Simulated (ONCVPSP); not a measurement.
# Pseudopotential generation, with input and output: Lu

System: lutetium (Lu, Z = 71), core [Kr] 4d10, reference valence 4f14 5s2 5p6 5d1 6s2, valence charge 25.
Method: ONCV potential, PBE, scalar-relativistic, made with ONCVPSP 4.0.1.

**The input**
```
# ATOM AND REFERENCE CONFIGURATION
# atsym  z   nc   nv     iexc    psfile
  Lu 71.00    9    5        4      upf
#
#   n    l    f
    1    0    2.00
    2    0    2.00
    2    1    6.00
    3    0    2.00
    3    1    6.00
    3    2   10.00
    4    0    2.00
    4    1    6.00
    4    2   10.00
    4    3   14.00
    5    0    2.00
    5    1    6.00
    5    2    1.00
    6    0    2.00
#
# PSEUDOPOTENTIAL AND OPTIMIZATION
# lmax
    3
#
#   l,   rc,      ep,       ncon, nbas, qcut
    0    1.80    0.00    4    7    7.00
    1    1.45    0.00    4    7    4.70
    2    2.95    0.00    4    9    6.40
    3    0.65    0.00    4    9   19.70
#
# LOCAL POTENTIAL
# lloc, lpopt,  rc(5),   dvloc0
    4    5    0.55   -1.00
#
# VANDERBILT-KLEINMAN-BYLANDER PROJECTORs
# l, nproj, debl
    0    2    3.50
    1    1    3.50
    2    2    0.60
    3    2    2.20
#
# MODEL CORE CHARGE
# icmod, fcfact, rcfact
    3    1.50    1.35
#
# LOG DERIVATIVE ANALYSIS
# epsh1, epsh2, depsh
   -4.00    5.00    0.02
#
# OUTPUT GRID
# rlmax, drl
    6.00    0.01
#
# TEST CONFIGURATIONS
# ncnf
    4
# nvcnf
#   n    l    f
    5
    4    3   14.00
    5    0    2.00
    5    1    6.00
    5    2    1.00
    6    0    1.00
#
    5
    4    3   14.00
    5    0    2.00
    5    1    6.00
    5    2    1.00
    6    0    0.00
#
    5
    4    3   14.00
    5    0    2.00
    5    1    6.00
    5    2    0.00
    6    0    0.00
#
    6
    4    3   14.00
    5    0    2.00
    5    1    6.00
    5    2    1.00
    6    0    0.00
    6    1    1.00
#
```

Command:
```bash
oncvpsp.x < Lu.dat > Lu.out
```

**Output (extracts)**
```
ONCVPSP  (Optimized Norm-Conservinng Vanderbilt PSeudopotential)
scalar-relativistic version 4.0.1

#   n    l    f        energy (Ha)
    1    0    2.00    -2.3242682E+03
    2    0    2.00    -3.9564222E+02
    2    1    6.00    -3.4802735E+02
    3    0    2.00    -8.9661796E+01
    3    1    6.00    -7.5375776E+01
    3    2   10.00    -5.8237787E+01
    4    0    2.00    -1.7849423E+01
    4    1    6.00    -1.3162819E+01
    4    2   10.00    -7.0527453E+00
    4    3   14.00    -3.5366993E-01
    5    0    2.00    -2.2438844E+00
    5    1    6.00    -1.1635432E+00
    5    2    1.00    -6.4294425E-02
    6    0    2.00    -1.7122821E-01

Reference configufation results
  iterations    40
  all-electron total energy (Ha)   -1.45633443D+04

Begin loop to  construct optimized pseudo wave functions
and semi-local pseudopoentials for all angular momenta

Calculating optimized projector #   1

 for l=   0

    Fraction of norm inside rc  0.932089
    Optimizing pswf for qcut=   7.00 a_B^-1,  ecut=  24.53 Ha
    Residual kinetic energy error=  2.15D-06 Ha

    Energy error per electron        Cutoff
         Ha          eV             Ha
         0.01000     0.27211       13.20
         0.00100     0.02721       17.33
         0.00010     0.00272       20.34
         0.00001     0.00027       22.91

Calculating optimized projector #   2

 for l=   0

    Fraction of norm inside rc  0.046398
    Optimizing pswf for qcut=   7.00 a_B^-1,  ecut=  24.53 Ha
    Residual kinetic energy error=  2.13D-06 Ha

    Energy error per electron        Cutoff
         Ha          eV             Ha
         0.01000     0.27211        9.69
         0.00100     0.02721       15.51
         0.00010     0.00272       19.39
         0.00001     0.00027       22.62

Calculating optimized projector #   1

 for l=   1

    Fraction of norm inside rc  0.601897
    Optimizing pswf for qcut=   4.69 a_B^-1,  ecut=  10.99 Ha
    Residual kinetic energy error=  1.27D-02 Ha

    Energy error per electron        Cutoff
         Ha          eV             Ha
         0.01000     0.27211       13.08
         0.00100     0.02721       59.56
         0.00010     0.00272       71.77
         0.00001     0.00027       98.44

   Wellstate for l =  2  n =  6
     eigenvalue =   0.5357
     asymptotic potential =   1.0357
     half-point radius =  4.7787

Calculating optimized projector #   1

 for l=   2

    Fraction of norm inside rc  0.606276
    Optimizing pswf for qcut=   6.40 a_B^-1,  ecut=  20.45 Ha
    Residual kinetic energy error=  9.01D-10 Ha

    Energy error per electron        Cutoff
         Ha          eV             Ha
         0.01000     0.27211        7.10
         0.00100     0.02721        9.94
         0.00010     0.00272       12.34
         0.00001     0.00027       14.34

Calculating optimized projector #   2

 for l=   2

    Fraction of norm inside rc  0.271164
    Optimizing pswf for qcut=   6.40 a_B^-1,  ecut=  20.45 Ha
    Residual kinetic energy error=  6.93D-10 Ha

    Energy error per electron        Cutoff
         Ha          eV             Ha
         0.01000     0.27211        7.96
         0.00100     0.02721       10.73
         0.00010     0.00272       13.24
         0.00001     0.00027       15.29

   Wellstate for l =  3  n =  5
     eigenvalue =   1.8463
     asymptotic potential =   2.3463
     half-point radius =  2.4361

Calculating optimized projector #   1

 for l=   3

    Fraction of norm inside rc  0.535369
    Optimizing pswf for qcut=  19.69 a_B^-1,  ecut= 193.79 Ha
    Residual kinetic energy error=  8.95D-03 Ha

    Energy error per electron        Cutoff
         Ha          eV             Ha
         0.01000     0.27211      192.28
         0.00100     0.02721      720.98
         0.00010     0.00272      857.69
         0.00001     0.00027     1336.99

Calculating optimized projector #   2

 for l=   3

    Fraction of norm inside rc  0.057072
    Optimizing pswf for qcut=  19.69 a_B^-1,  ecut= 193.79 Ha
    Residual kinetic energy error=  1.49D-03 Ha

    Energy error per electron        Cutoff
         Ha          eV             Ha
         0.01000     0.27211      167.45
         0.00100     0.02721      199.77
         0.00010     0.00272      431.84
         0.00001     0.00027     1000.54

Construct Vanderbilt / Kleinmman-Bylander projectors

B matrix Hermiticity error, ll=   0
   1   2    2.1096E-04

  Orthonormal projector coefficients  3.2188E+01  2.5062E+00

B matrix Hermiticity error, ll=   2
   1   2    3.8964E-05

  Orthonormal projector coefficients -8.7139E+00  4.5401E+00

B matrix Hermiticity error, ll=   3
   1   2    6.9407E-04

  Orthonormal projector coefficients -6.2195E+01 -1.6207E+01

Model core correction analysis
  based on d2Exc/dn_idn_j

d2excae - all-electron derivatives

   -2.129007D-02   -1.184412D-02   -8.621215D-03   -2.301615D-03
   -9.829839D-04
   -1.184394D-02   -2.695357D-02   -2.347903D-02   -6.915277D-03
   -1.478059D-03
   -8.621066D-03   -2.347898D-02   -2.416777D-02   -1.055318D-02
   -2.774342D-03
   -2.301555D-03   -6.915169D-03   -1.055314D-02   -1.740342D-02
   -1.771446D-02
   -9.828849D-04   -1.477769D-03   -2.773641D-03   -1.771057D-02
   -2.622847D-02

d2excps - pseudofunction derivatives with no core correction

   -4.118132D-02   -1.707230D-02   -1.072985D-02   -2.334093D-03
   -1.395773D-03
   -1.707222D-02   -2.632245D-02   -2.328160D-02   -6.971878D-03
   -1.497876D-03
   -1.072973D-02   -2.328151D-02   -2.442049D-02   -1.071172D-02
   -2.786644D-03
   -2.334035D-03   -6.971769D-03   -1.071169D-02   -1.757222D-02
   -1.773980D-02
   -1.395686D-03   -1.497593D-03   -2.785945D-03   -1.773593D-02
   -2.622820D-02

rms 2nd derivative error    4.290426E-03

rmatch, rhocmatch    0.7231   33.1573

Teter function model core charge with specified parameters

d2excps - pseudofunction derivatives with core correction

   -3.608841D-02   -1.553799D-02   -1.009372D-02   -2.291552D-03
   -1.268259D-03
   -1.553788D-02   -2.534403D-02   -2.279346D-02   -6.936421D-03
   -1.418772D-03
   -1.009358D-02   -2.279336D-02   -2.420170D-02   -1.070399D-02
   -2.745071D-03
   -2.291492D-03   -6.936308D-03   -1.070396D-02   -1.757495D-02
   -1.773546D-02
   -1.268165D-03   -1.418481D-03   -2.744372D-03   -1.773159D-02
   -2.622182D-02

rms 2nd derivative error    3.189969E-03

Pseudoatom total energy -273.201611

Diagnostic tests using Vanderbilt-Kleinman-Bylander pseudopotentials
  1 or more projectors used as specified by nproj input data

   l    rcore       rmatch      e in        delta e   norm test  slope test

   0   1.8059575   1.8607902  -2.2438844   0.0000006   1.0001640   1.0001587
   0   1.8059575   1.8607902  -0.1712282   0.0000027   1.0000373   1.0000320

   1   1.4560631   1.5002724  -1.1635432  -0.0000133   0.9999975   1.0000212

   2   2.9671528   3.0572420  -0.0642944  -0.0000004   1.0000324   1.0000278
   2   2.9671528   3.0572420   0.5357056   0.0000000   1.0001131   1.0001131

   3   0.6532069   0.6730397  -0.3536699   0.0004810   1.0005140   1.0002073
   3   0.6532069   0.6730397   1.8463301  -0.0000169   1.0010301   1.0010301

 Testing for bound ghosts
   n   l    E NL Schr. Eq   E Basis Diag.   E Cutoff

       0                      -41.746926     58.30  WARNING - GHOST(-)
   1   0       -2.243884       -2.243839     58.30
   2   0       -0.171226       -0.111156     58.30

       1                      -20.962499     72.69  WARNING - GHOST(-)
   2   1       -1.163556       -1.162799     72.69

       2                      -16.571069     50.30  WARNING - GHOST(-)
   3   2       -0.064295       -0.062586     50.30

   4   3       -0.353189       -0.293535   1155.22

 Testing for highly-localized positive-energy ghosts
       l    <radius>/rc     E Basis Diag.   E Cutoff

       0        0.872744        3.525371     58.30  WARNING - GHOST(+)

Test configuration 0

   n   l     f        eae           eps        diff
   1   0  2.0000-2324.26820613
   2   0  2.0000 -395.64221708
   2   1  6.0000 -348.02734846
   3   0  2.0000  -89.66179606
   3   1  6.0000  -75.37577554
   3   2 10.0000  -58.23778677
   4   0  2.0000  -17.84942303
   4   1  6.0000  -13.16281919
   4   2 10.0000   -7.05274527
   4   3 14.0000   -0.35366993   -0.35318894    4.81D-04
   5   0  2.0000   -2.24388440   -2.24388383    5.71D-07
   5   1  6.0000   -1.16354316   -1.16355648   -1.33D-05
   5   2  1.0000   -0.06429442   -0.06429478   -3.58D-07
   6   0  2.0000   -0.17122821   -0.17122555    2.67D-06

    Total energies and differences
      AE_ref= -1.45633443D+04  AE_tst= -1.45633443D+04  dif=  0.00D+00
      PS_ref= -2.73201611D+02  PS_tst= -2.73201611D+02  dif=  5.68D-13
      PSP excitation error= -5.68D-13

Test configuration 1

   n   l     f        eae           eps        diff
   1   0  2.0000-2324.51635311
   2   0  2.0000 -395.88900639
   2   1  6.0000 -348.27421229
   3   0  2.0000  -89.90819034
   3   1  6.0000  -75.62217856
   3   2 10.0000  -58.48417305
   4   0  2.0000  -18.09594391
   4   1  6.0000  -13.40936529
   4   2 10.0000   -7.29926503
   4   3 14.0000   -0.60010037   -0.60030028   -2.00D-04
   5   0  2.0000   -2.49061525   -2.49076460   -1.49D-04
   5   1  6.0000   -1.41031480   -1.41033549   -2.07D-05
   5   2  1.0000   -0.28920603   -0.28917850    2.75D-05
   6   0  1.0000   -0.37522948   -0.37523693   -7.46D-06

    Total energies and differences
      AE_ref= -1.45633443D+04  AE_tst= -1.45630736D+04  dif=  2.71D-01
      PS_ref= -2.73201611D+02  PS_tst= -2.72930830D+02  dif=  2.71D-01
      PSP excitation error= -7.16D-05

Test configuration 2

   n   l     f        eae           eps        diff
   1   0  2.0000-2324.81237825
   2   0  2.0000 -396.18303970
   2   1  6.0000 -348.56837581
   3   0  2.0000  -90.20111884
   3   1  6.0000  -75.91512588
   3   2 10.0000  -58.77716856
   4   0  2.0000  -18.38923957
   4   1  6.0000  -13.70277486
   4   2 10.0000   -7.59274822
   4   3 14.0000   -0.89339711   -0.89436381   -9.67D-04
   5   0  2.0000   -2.78461510   -2.78488924   -2.74D-04
   5   1  6.0000   -1.70270275   -1.70274496   -4.22D-05
   5   2  1.0000   -0.55354634   -0.55346844    7.79D-05

    Total energies and differences
      AE_ref= -1.45633443D+04  AE_tst= -1.45625856D+04  dif=  7.59D-01
      PS_ref= -2.73201611D+02  PS_tst= -2.72442662D+02  dif=  7.59D-01
      PSP excitation error= -2.46D-04

Test configuration 3

psatom: WARNING lschvkbb convergence error n,l,iter=   3   2   3
ea(ii),et,emin,emax -6.429478E-02 -7.072426E-02 -7.072426E-02 -7.072426E-02
run_config: WARNING for fully non-local PS atom, stg. 1
 WARNING no output for configuration 4

Test configuration 4

psatom: WARNING lschvkbb convergence error n,l,iter=   3   1   2
ea(ii),et,emin,emax -4.188080E-01 -4.606888E-01 -4.606888E-01 -4.606888E-01
run_config: WARNING for fully non-local PS atom, stg. 2
 WARNING no output for configuration 5
```

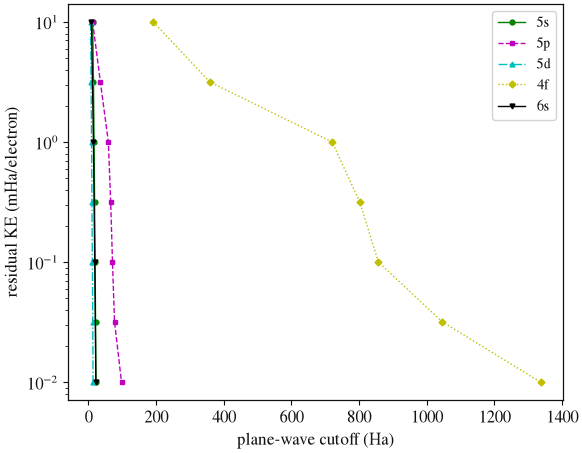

**Figure 1.** Residual kinetic energy of the pseudo-waves (the first of each channel, and further valence shells) beyond the plane-wave cutoff, as the generator prints it.

- Cutoffs for the occupied states: 721 Ha for 1 mHa and 858 Ha for 0.1 mHa per electron. The first is set by 4f.
- Cutoffs for 1 mHa per electron: 4f: 721 Ha; 5p: 60 Ha; 5s: 17 Ha; 6s: 16 Ha; 5d: 9.9 Ha.
- Hardest wave at 1 mHa per electron: 4f, with rc = 0.65 bohr and qcut = 19.7 1/bohr. The optimisation minimises, but can't always remove, the kinetic energy above qcut²/2 = 194.0 Ha, and a larger rc would as a rule soften the wave at some cost in transferability. The potential isn't sound: its ghost test gives GHOST(-) flagged for s at -1136.0 eV, p at -570.4 eV, d at -450.9 eV; GHOST(+) flagged for s at 95.9 eV.

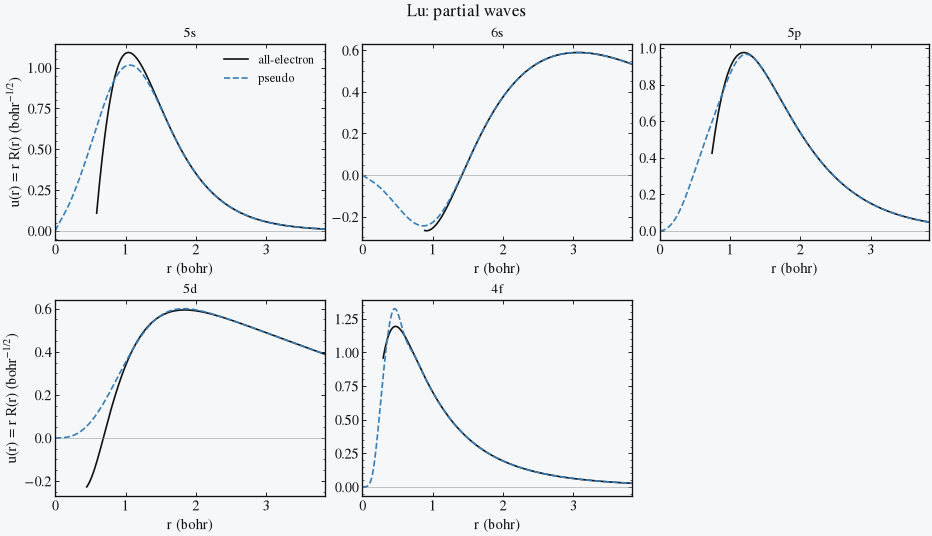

**Figure 2.** Partial waves u(r) = r R(r), all-electron (solid) and pseudo (dashed). The innermost oscillations of some all-electron curves aren't drawn. Reference configuration 4f14 5s2 5p6 5d1 6s2.

- Matching radii: 5s at 1.80 bohr; 6s at 1.80 bohr; 5p at 1.45 bohr; 5d at 2.95 bohr; 4f at 0.65 bohr. The curves merge smoothly, so the plot gives these only roughly.
- Nodes of the pseudo-waves: 5s has no node; 6s has a node at about 1.4 bohr; 5p has no node; 5d has no node; 4f has no node. A node in 6s is expected, since a lower shell of the same l is also in the valence and the two must stay orthogonal.
- Cutoffs needed: 721 Ha (loose) and 858 Ha (tight), as the cutoffs at which the residual kinetic energy of the hardest occupied pseudo-wave falls to 1 and 0.1 mHa per electron.

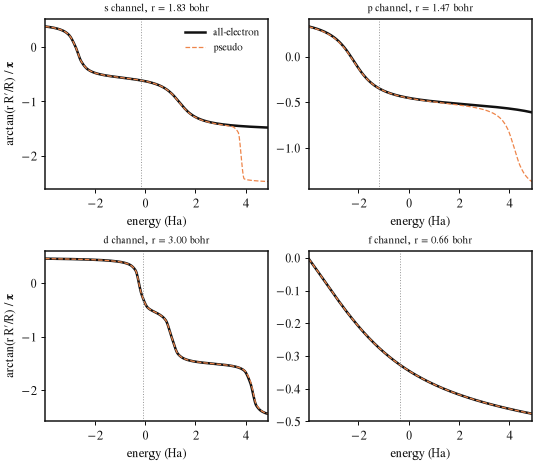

**Figure 3.** Unwrapped phase arctan(r R′/R) in units of π against energy, all-electron (solid) and pseudo (dashed); the pseudo phase is matched to the all-electron one at the reference energy. Here R(r) is the radial function. A near-vertical step is a level narrower than the spacing of the points behind the curves. The dotted line marks the reference energy of the channel.

- Range over which the phases agree within 0.05 rad: s: up to about 3.4 Ha; p: up to about 2.2 Ha; d: up to about 4.1 Ha; f: over the whole range drawn.
- Ghost states: Going away from the reference energies, the phases part by more than π/2 in: s at about 3.8 Ha (above its reference energy, pseudo phase lower, at the flagged ghost); p at about 4.3 Ha (above its reference energy, pseudo phase lower). Such a step is either a state that only one of the two atoms has or an ordinary level shifted in energy. The separate test gives: GHOST(-) flagged for s at -1136.0 eV, p at -570.4 eV, d at -450.9 eV; GHOST(+) flagged for s at 95.9 eV. The bound ghosts lie below the range of the plot.

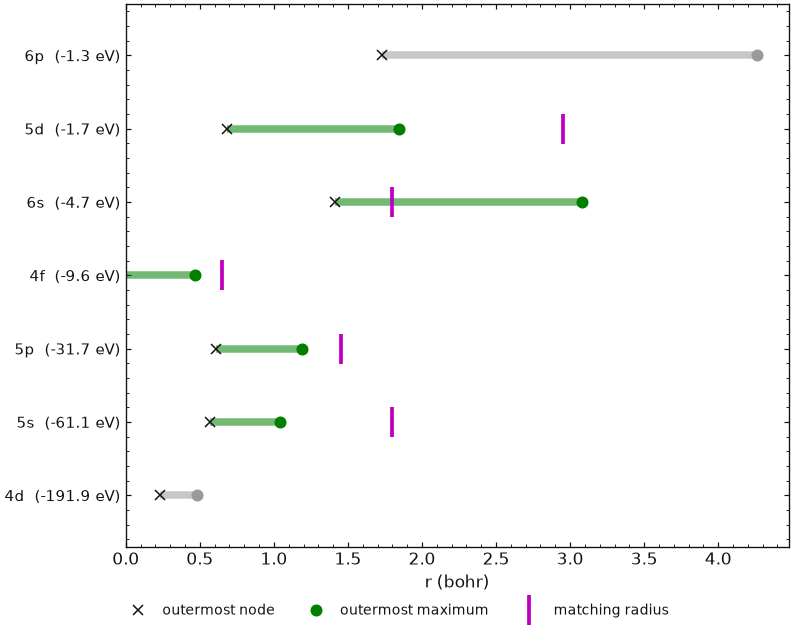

**Figure 4.** Outer shells of the all-electron reference atom: each bar runs from the outermost node (or the nucleus) to the outermost maximum of u(r); the tick is the radius chosen for the pseudo-wave. Shells without a tick have no pseudo-wave of their own. Levels, nodes and maxima are from ld1.x, scalar-relativistic.

- Radii against the shells: 5s: 1.80 bohr, outside the maximum; 5p: 1.45 bohr, outside the maximum; 4f: 0.65 bohr, outside the maximum; 6s: 1.80 bohr, between node and maximum; 5d: 2.95 bohr, outside the maximum.

**Results in brief**

- outcome: generated, with a ghost state
- cutoffs needed: 721 Ha and 858 Ha (the cutoffs at which the residual kinetic energy of the hardest occupied pseudo-wave falls to 1 and 0.1 mHa per electron)
- ghost test: GHOST(-) flagged for s at -1136.0 eV, p at -570.4 eV, d at -450.9 eV; GHOST(+) flagged for s at 95.9 eV
- configuration tests: 2 of 4 tests not solved
- rms error of d²Exc/dni dnj: 4.29 mHa without and 3.19 mHa with the model core
- largest excitation error among the tests solved: -6.7 meV (all-electron minus pseudo) for 4f14 5s2 5p6 5d1 6s0
- range over which the phases arctan(r R′/R) at the test radius agree within 0.05 rad (a looser test near the poles than one of phase shifts): s: up to about 3.4 Ha; p: up to about 2.2 Ha; d: up to about 4.1 Ha; f: over the whole range computed
- hardware: 1 CPU thread, shared host
- wall time: 6 s

**Notes**

The potential has a bound ghost state, so it can't be used as it stands. The scattering phases part by more than π/2 and stay apart in p from about 4.3 Ha: a level there is either far displaced or one that only the pseudo-atom has. Warnings of the program, in the generation or the tests: psatom: WARNING lschvkbb convergence error n,l,iter= 3 1 2; psatom: WARNING lschvkbb convergence error n,l,iter= 3 2 3.
